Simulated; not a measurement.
# Run report: Si$_{2}$H$_{7}$ClO, molecular dynamics (part 1 of 3)

System: Si$_{2}$H$_{7}$ClO.
Method: RKS r2SCANh/cc-pVDZ.

It belongs to a series of runs on one base structure; here: dynamics from the highest image of the converged band. Figures and captions count atoms from 1; the log counts them from 0 in places.

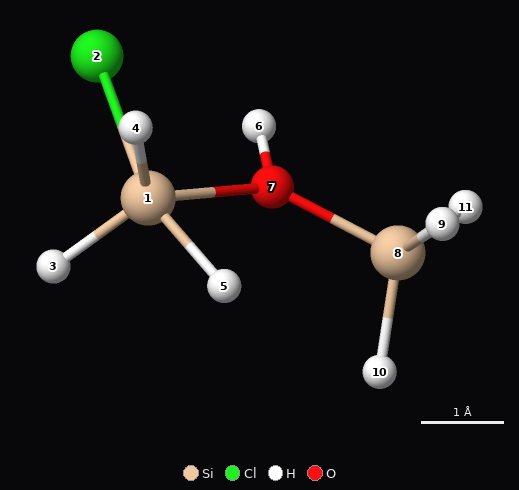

*The starting structure (ball-and-stick view, seen at a tilt; atoms are numbered from 1 in the order of the input).*

Bond lengths as drawn: Cl–Si 2.31 Å, H–O 0.98 Å, H–Si 1.48 to 1.54 Å and O–Si 1.75 to 1.96 Å.

## Summary

| quantity | value |
| --- | --- |
| outcome | finished |
| mean temperature over the second half | 687 K |
| trajectory | 200 steps, 100 fs |
| ensemble | nve |
| temperature in the input | 300.0 K |
| time step | 0.5 fs |
| potential energy (last step) | −30436.8481 eV |
| mean-field energy (last step) | −30436.8481 eV |
| largest force (length of the vector) (last step) | 1.250 eV/Å |
| hardware | 4 threads of Arm Neoverse N1, 16 GiB of memory available, shared host |
| wall time | 14 min (CPU time 51 min) |
| peak memory | 0.28 GiB |

So short a trajectory is not equilibrated.

## Input
```yaml
crystal:
  periodic: [false, false, false]
  atoms:
    - { symbol: Si, position_ang: [-0.034997, -0.739678, -1.346702] }
    - { symbol: Cl, position_ang: [1.850429, -1.982355, -0.869194] }
    - { symbol: H, position_ang: [-0.866221, -1.954851, -1.566881] }
    - { symbol: H, position_ang: [0.630741, -0.125269, -2.530959] }
    - { symbol: H, position_ang: [-1.131431, 0.308936, -1.104936] }
    - { symbol: H, position_ang: [1.180296, -0.68285, 0.790716] }
    - { symbol: O, position_ang: [0.362932, -0.221931, 0.502129] }
    - { symbol: Si, position_ang: [-0.378056, 1.11164, 1.357684] }
    - { symbol: H, position_ang: [-0.193505, 2.346138, 0.555829] }
    - { symbol: H, position_ang: [-1.805013, 0.77537, 1.577695] }
    - { symbol: H, position_ang: [0.384823, 1.164851, 2.63452] }
basis:
  gaussian: { orbitals: cc-pVDZ }
hamiltonian:
  xc: r2scanh
md:
  timestep: 0.5
  n_steps: 200
  ensemble: nve
  temperature: 300.0
  initial_velocities: maxwell_boltzmann
  seed: 11175
```

Command:
```bash
dft run input.yaml --threads 4 --pin off --max-ram 5120MiB --backend cpu --events-out ev --progress --plain --runs-dir out
```

## Output
```
Engine: dft, aarch64-unknown-linux-gnu
Functional definition: r2SCANh
  parameter a = 0.1
  parameter k0 = 0.174
  parameter k1 = 0.065
  parameter a1 = 4.9479
  exchange = (1 - a)*r2scan_x(k0 = k0, k1 = k1, a1 = a1) + a*exact_x
  correlation = r2scan_c
1130 factors; integrals over basis functions are off by at most 3.6e-4 eV
mean field evaluation 1: about -30433.7162 eV, gradient 3.8e1 eV
mean field evaluation 2: about -30430.1198 eV, gradient 5.9e1 eV
mean field evaluation 4: about -30436.2363 eV, gradient 1.8e0 eV
mean field evaluation 8: about -30436.2424 eV, gradient 8.3e-2 eV
mean field -30436.24238403 eV, -1118.5112771872 hartree, gradient 2.9e-5 eV, S^2 0.000000; 0 other end points of the search recorded, 0 dependent functions left out
the calculation of the forces begins
reference -30436.24239435 eV, -1118.5112775662 hartree; 30, 30 occupied and 73, 73 virtual orbitals, 1130 factors
md step     0: t =     0.00 fs  T =   300.0 K  F+E_penalty+E_count = -30436.24238403 eV  E_kin = 0.349002 eV  conserved = -30435.89338204 eV  (25 SCF iters)
these checks for a lower state are left out or cut short: starts, cluster_reference, orbital_swaps, neighbouring_geometries, increment
1130 factors; integrals over basis functions are off by at most 3.6e-4 eV
mean field evaluation 16: about -30436.2364 eV, gradient 8.8e-1 eV
mean field -30436.23486986 eV, -1118.5110010464 hartree, gradient 6.7e-5 eV, S^2 0.000000; 0 other end points of the search recorded, 0 dependent functions left out
the calculation of the forces begins
reference -30436.23488017 eV, -1118.5110014252 hartree; 30, 30 occupied and 73, 73 virtual orbitals, 1130 factors
md step     1: t =     0.50 fs  T =   293.6 K  F+E_penalty+E_count = -30436.23486986 eV  E_kin = 0.341554 eV  conserved = -30435.89331577 eV  (25 SCF iters)
[... from here on the SCF iterations and repeated set-up lines of each step are left out, up to the last step ...]
md step     2: t =     1.00 fs  T =   276.3 K  F+E_penalty+E_count = -30436.21442938 eV  E_kin = 0.321450 eV  conserved = -30435.89297890 eV  (25 SCF iters)
md step     3: t =     1.50 fs  T =   252.8 K  F+E_penalty+E_count = -30436.18656723 eV  E_kin = 0.294087 eV  conserved = -30435.89247999 eV  (25 SCF iters)
md step     4: t =     2.00 fs  T =   229.6 K  F+E_penalty+E_count = -30436.15914920 eV  E_kin = 0.267113 eV  conserved = -30435.89203587 eV  (26 SCF iters)
md step     5: t =     2.50 fs  T =   212.6 K  F+E_penalty+E_count = -30436.13910936 eV  E_kin = 0.247271 eV  conserved = -30435.89183878 eV  (22 SCF iters)
md step     6: t =     3.00 fs  T =   204.3 K  F+E_penalty+E_count = -30436.12956567 eV  E_kin = 0.237639 eV  conserved = -30435.89192672 eV  (26 SCF iters)
md step     7: t =     3.50 fs  T =   203.8 K  F+E_penalty+E_count = -30436.12922641 eV  E_kin = 0.237047 eV  conserved = -30435.89217933 eV  (26 SCF iters)
md step     8: t =     4.00 fs  T =   207.8 K  F+E_penalty+E_count = -30436.13415514 eV  E_kin = 0.241721 eV  conserved = -30435.89243385 eV  (26 SCF iters)
md step     9: t =     4.50 fs  T =   212.9 K  F+E_penalty+E_count = -30436.14024348 eV  E_kin = 0.247651 eV  conserved = -30435.89259214 eV  (26 SCF iters)
md step    10: t =     5.00 fs  T =   216.7 K  F+E_penalty+E_count = -30436.14479306 eV  E_kin = 0.252153 eV  conserved = -30435.89264047 eV  (25 SCF iters)
md step    11: t =     5.50 fs  T =   218.5 K  F+E_penalty+E_count = -30436.14682006 eV  E_kin = 0.254207 eV  conserved = -30435.89261328 eV  (25 SCF iters)
md step    12: t =     6.00 fs  T =   218.4 K  F+E_penalty+E_count = -30436.14657322 eV  E_kin = 0.254019 eV  conserved = -30435.89255409 eV  (25 SCF iters)
md step    13: t =     6.50 fs  T =   216.9 K  F+E_penalty+E_count = -30436.14484647 eV  E_kin = 0.252347 eV  conserved = -30435.89249906 eV  (25 SCF iters)
md step    14: t =     7.00 fs  T =   214.8 K  F+E_penalty+E_count = -30436.14237958 eV  E_kin = 0.249905 eV  conserved = -30435.89247504 eV  (25 SCF iters)
md step    15: t =     7.50 fs  T =   212.3 K  F+E_penalty+E_count = -30436.13942346 eV  E_kin = 0.246925 eV  conserved = -30435.89249808 eV  (25 SCF iters)
md step    16: t =     8.00 fs  T =   208.8 K  F+E_penalty+E_count = -30436.13550323 eV  E_kin = 0.242936 eV  conserved = -30435.89256726 eV  (25 SCF iters)
md step    17: t =     8.50 fs  T =   203.6 K  F+E_penalty+E_count = -30436.12947222 eV  E_kin = 0.236816 eV  conserved = -30435.89265580 eV  (25 SCF iters)
md step    18: t =     9.00 fs  T =   195.4 K  F+E_penalty+E_count = -30436.11997633 eV  E_kin = 0.227268 eV  conserved = -30435.89270786 eV  (25 SCF iters)
md step    19: t =     9.50 fs  T =   183.7 K  F+E_penalty+E_count = -30436.10635304 eV  E_kin = 0.213703 eV  conserved = -30435.89265010 eV  (25 SCF iters)
md step    20: t =    10.00 fs  T =   169.6 K  F+E_penalty+E_count = -30436.08973375 eV  E_kin = 0.197299 eV  conserved = -30435.89243427 eV  (25 SCF iters)
md step    21: t =    10.50 fs  T =   156.1 K  F+E_penalty+E_count = -30436.07369210 eV  E_kin = 0.181596 eV  conserved = -30435.89209567 eV  (25 SCF iters)
md step    22: t =    11.00 fs  T =   147.7 K  F+E_penalty+E_count = -30436.06358743 eV  E_kin = 0.171809 eV  conserved = -30435.89177854 eV  (25 SCF iters)
md step    23: t =    11.50 fs  T =   148.4 K  F+E_penalty+E_count = -30436.06431777 eV  E_kin = 0.172650 eV  conserved = -30435.89166821 eV  (23 SCF iters)
md step    24: t =    12.00 fs  T =   159.6 K  F+E_penalty+E_count = -30436.07754954 eV  E_kin = 0.185696 eV  conserved = -30435.89185376 eV  (23 SCF iters)
md step    25: t =    12.50 fs  T =   178.9 K  F+E_penalty+E_count = -30436.10040633 eV  E_kin = 0.208155 eV  conserved = -30435.89225160 eV  (26 SCF iters)
md step    26: t =    13.00 fs  T =   201.2 K  F+E_penalty+E_count = -30436.12670794 eV  E_kin = 0.234036 eV  conserved = -30435.89267229 eV  (26 SCF iters)
md step    27: t =    13.50 fs  T =   220.8 K  F+E_penalty+E_count = -30436.14980961 eV  E_kin = 0.256852 eV  conserved = -30435.89295729 eV  (26 SCF iters)
md step    28: t =    14.00 fs  T =   233.8 K  F+E_penalty+E_count = -30436.16506379 eV  E_kin = 0.272008 eV  conserved = -30435.89305542 eV  (25 SCF iters)
md step    29: t =    14.50 fs  T =   238.7 K  F+E_penalty+E_count = -30436.17072750 eV  E_kin = 0.277725 eV  conserved = -30435.89300238 eV  (25 SCF iters)
md step    30: t =    15.00 fs  T =   236.1 K  F+E_penalty+E_count = -30436.16751015 eV  E_kin = 0.274645 eV  conserved = -30435.89286473 eV  (25 SCF iters)
md step    31: t =    15.50 fs  T =   227.7 K  F+E_penalty+E_count = -30436.15757699 eV  E_kin = 0.264879 eV  conserved = -30435.89269757 eV  (25 SCF iters)
md step    32: t =    16.00 fs  T =   215.9 K  F+E_penalty+E_count = -30436.14365756 eV  E_kin = 0.251124 eV  conserved = -30435.89253325 eV  (25 SCF iters)
md step    33: t =    16.50 fs  T =   202.9 K  F+E_penalty+E_count = -30436.12846995 eV  E_kin = 0.236079 eV  conserved = -30435.89239063 eV  (25 SCF iters)
md step    34: t =    17.00 fs  T =   190.9 K  F+E_penalty+E_count = -30436.11436302 eV  E_kin = 0.222076 eV  conserved = -30435.89228695 eV  (26 SCF iters)
md step    35: t =    17.50 fs  T =   181.2 K  F+E_penalty+E_count = -30436.10302088 eV  E_kin = 0.210780 eV  conserved = -30435.89224078 eV  (26 SCF iters)
md step    36: t =    18.00 fs  T =   174.4 K  F+E_penalty+E_count = -30436.09520103 eV  E_kin = 0.202941 eV  conserved = -30435.89225990 eV  (26 SCF iters)
md step    37: t =    18.50 fs  T =   170.5 K  F+E_penalty+E_count = -30436.09066246 eV  E_kin = 0.198336 eV  conserved = -30435.89232646 eV  (25 SCF iters)
md step    38: t =    19.00 fs  T =   168.6 K  F+E_penalty+E_count = -30436.08849199 eV  E_kin = 0.196101 eV  conserved = -30435.89239113 eV  (25 SCF iters)
md step    39: t =    19.50 fs  T =   168.0 K  F+E_penalty+E_count = -30436.08786748 eV  E_kin = 0.195471 eV  conserved = -30435.89239617 eV  (25 SCF iters)
md step    40: t =    20.00 fs  T =   168.9 K  F+E_penalty+E_count = -30436.08887338 eV  E_kin = 0.196545 eV  conserved = -30435.89232813 eV  (25 SCF iters)
md step    41: t =    20.50 fs  T =   172.2 K  F+E_penalty+E_count = -30436.09261668 eV  E_kin = 0.200363 eV  conserved = -30435.89225322 eV  (26 SCF iters)
md step    42: t =    21.00 fs  T =   178.7 K  F+E_penalty+E_count = -30436.10017856 eV  E_kin = 0.207897 eV  conserved = -30435.89228200 eV  (26 SCF iters)
md step    43: t =    21.50 fs  T =   187.8 K  F+E_penalty+E_count = -30436.11097990 eV  E_kin = 0.218511 eV  conserved = -30435.89246899 eV  (25 SCF iters)
md step    44: t =    22.00 fs  T =   197.1 K  F+E_penalty+E_count = -30436.12200992 eV  E_kin = 0.229263 eV  conserved = -30435.89274691 eV  (25 SCF iters)
md step    45: t =    22.50 fs  T =   202.8 K  F+E_penalty+E_count = -30436.12884823 eV  E_kin = 0.235878 eV  conserved = -30435.89297004 eV  (25 SCF iters)
md step    46: t =    23.00 fs  T =   201.9 K  F+E_penalty+E_count = -30436.12785453 eV  E_kin = 0.234833 eV  conserved = -30435.89302167 eV  (25 SCF iters)
md step    47: t =    23.50 fs  T =   193.5 K  F+E_penalty+E_count = -30436.11797765 eV  E_kin = 0.225098 eV  conserved = -30435.89287985 eV  (25 SCF iters)
md step    48: t =    24.00 fs  T =   179.3 K  F+E_penalty+E_count = -30436.10117486 eV  E_kin = 0.208570 eV  conserved = -30435.89260491 eV  (25 SCF iters)
md step    49: t =    24.50 fs  T =   162.7 K  F+E_penalty+E_count = -30436.08155267 eV  E_kin = 0.189263 eV  conserved = -30435.89228993 eV  (25 SCF iters)
md step    50: t =    25.00 fs  T =   147.8 K  F+E_penalty+E_count = -30436.06395134 eV  E_kin = 0.171934 eV  conserved = -30435.89201752 eV  (26 SCF iters)
md step    51: t =    25.50 fs  T =   138.2 K  F+E_penalty+E_count = -30436.05262605 eV  E_kin = 0.160782 eV  conserved = -30435.89184374 eV  (23 SCF iters)
md step    52: t =    26.00 fs  T =   136.3 K  F+E_penalty+E_count = -30436.05032038 eV  E_kin = 0.158523 eV  conserved = -30435.89179701 eV  (23 SCF iters)
md step    53: t =    26.50 fs  T =   142.6 K  F+E_penalty+E_count = -30436.05777551 eV  E_kin = 0.165892 eV  conserved = -30435.89188318 eV  (23 SCF iters)
md step    54: t =    27.00 fs  T =   156.0 K  F+E_penalty+E_count = -30436.07362467 eV  E_kin = 0.181537 eV  conserved = -30435.89208736 eV  (23 SCF iters)
md step    55: t =    27.50 fs  T =   173.9 K  F+E_penalty+E_count = -30436.09464809 eV  E_kin = 0.202277 eV  conserved = -30435.89237125 eV  (25 SCF iters)
md step    56: t =    28.00 fs  T =   192.3 K  F+E_penalty+E_count = -30436.11641538 eV  E_kin = 0.223745 eV  conserved = -30435.89267048 eV  (25 SCF iters)
md step    57: t =    28.50 fs  T =   207.5 K  F+E_penalty+E_count = -30436.13433779 eV  E_kin = 0.241439 eV  conserved = -30435.89289899 eV  (25 SCF iters)
md step    58: t =    29.00 fs  T =   216.7 K  F+E_penalty+E_count = -30436.14501859 eV  E_kin = 0.252043 eV  conserved = -30435.89297514 eV  (25 SCF iters)
md step    59: t =    29.50 fs  T =   218.9 K  F+E_penalty+E_count = -30436.14747682 eV  E_kin = 0.254608 eV  conserved = -30435.89286887 eV  (26 SCF iters)
md step    60: t =    30.00 fs  T =   215.7 K  F+E_penalty+E_count = -30436.14352269 eV  E_kin = 0.250877 eV  conserved = -30435.89264563 eV  (25 SCF iters)
md step    61: t =    30.50 fs  T =   210.0 K  F+E_penalty+E_count = -30436.13669736 eV  E_kin = 0.244248 eV  conserved = -30435.89244896 eV  (26 SCF iters)
md step    62: t =    31.00 fs  T =   204.3 K  F+E_penalty+E_count = -30436.13010203 eV  E_kin = 0.237699 eV  conserved = -30435.89240262 eV  (26 SCF iters)
md step    63: t =    31.50 fs  T =   199.5 K  F+E_penalty+E_count = -30436.12457008 eV  E_kin = 0.232064 eV  conserved = -30435.89250599 eV  (26 SCF iters)
md step    64: t =    32.00 fs  T =   194.3 K  F+E_penalty+E_count = -30436.11865959 eV  E_kin = 0.226023 eV  conserved = -30435.89263705 eV  (26 SCF iters)
md step    65: t =    32.50 fs  T =   187.2 K  F+E_penalty+E_count = -30436.11043144 eV  E_kin = 0.217771 eV  conserved = -30435.89266034 eV  (26 SCF iters)
md step    66: t =    33.00 fs  T =   177.9 K  F+E_penalty+E_count = -30436.09948092 eV  E_kin = 0.206953 eV  conserved = -30435.89252785 eV  (26 SCF iters)
md step    67: t =    33.50 fs  T =   168.0 K  F+E_penalty+E_count = -30436.08772048 eV  E_kin = 0.195426 eV  conserved = -30435.89229445 eV  (26 SCF iters)
md step    68: t =    34.00 fs  T =   160.4 K  F+E_penalty+E_count = -30436.07862623 eV  E_kin = 0.186562 eV  conserved = -30435.89206391 eV  (26 SCF iters)
md step    69: t =    34.50 fs  T =   158.0 K  F+E_penalty+E_count = -30436.07570103 eV  E_kin = 0.183776 eV  conserved = -30435.89192544 eV  (26 SCF iters)
md step    70: t =    35.00 fs  T =   162.6 K  F+E_penalty+E_count = -30436.08108750 eV  E_kin = 0.189165 eV  conserved = -30435.89192201 eV  (22 SCF iters)
md step    71: t =    35.50 fs  T =   174.3 K  F+E_penalty+E_count = -30436.09485056 eV  E_kin = 0.202800 eV  conserved = -30435.89205039 eV  (23 SCF iters)
md step    72: t =    36.00 fs  T =   191.4 K  F+E_penalty+E_count = -30436.11497255 eV  E_kin = 0.222695 eV  conserved = -30435.89227778 eV  (25 SCF iters)
md step    73: t =    36.50 fs  T =   210.8 K  F+E_penalty+E_count = -30436.13784033 eV  E_kin = 0.245283 eV  conserved = -30435.89255689 eV  (25 SCF iters)
md step    74: t =    37.00 fs  T =   228.8 K  F+E_penalty+E_count = -30436.15900017 eV  E_kin = 0.266167 eV  conserved = -30435.89283322 eV  (25 SCF iters)
md step    75: t =    37.50 fs  T =   241.6 K  F+E_penalty+E_count = -30436.17407597 eV  E_kin = 0.281036 eV  conserved = -30435.89304023 eV  (25 SCF iters)
md step    76: t =    38.00 fs  T =   246.5 K  F+E_penalty+E_count = -30436.17986614 eV  E_kin = 0.286764 eV  conserved = -30435.89310255 eV  (25 SCF iters)
md step    77: t =    38.50 fs  T =   242.9 K  F+E_penalty+E_count = -30436.17554305 eV  E_kin = 0.282585 eV  conserved = -30435.89295756 eV  (25 SCF iters)
md step    78: t =    39.00 fs  T =   232.9 K  F+E_penalty+E_count = -30436.16356017 eV  E_kin = 0.270951 eV  conserved = -30435.89260892 eV  (25 SCF iters)
md step    79: t =    39.50 fs  T =   221.2 K  F+E_penalty+E_count = -30436.14947199 eV  E_kin = 0.257297 eV  conserved = -30435.89217451 eV  (25 SCF iters)
md step    80: t =    40.00 fs  T =   213.3 K  F+E_penalty+E_count = -30436.14004488 eV  E_kin = 0.248188 eV  conserved = -30435.89185647 eV  (25 SCF iters)
md step    81: t =    40.50 fs  T =   213.5 K  F+E_penalty+E_count = -30436.14018890 eV  E_kin = 0.248375 eV  conserved = -30435.89181381 eV  (22 SCF iters)
md step    82: t =    41.00 fs  T =   222.3 K  F+E_penalty+E_count = -30436.15059381 eV  E_kin = 0.258556 eV  conserved = -30435.89203809 eV  (26 SCF iters)
md step    83: t =    41.50 fs  T =   236.8 K  F+E_penalty+E_count = -30436.16784525 eV  E_kin = 0.275481 eV  conserved = -30435.89236449 eV  (26 SCF iters)
md step    84: t =    42.00 fs  T =   252.9 K  F+E_penalty+E_count = -30436.18686220 eV  E_kin = 0.294255 eV  conserved = -30435.89260690 eV  (26 SCF iters)
```
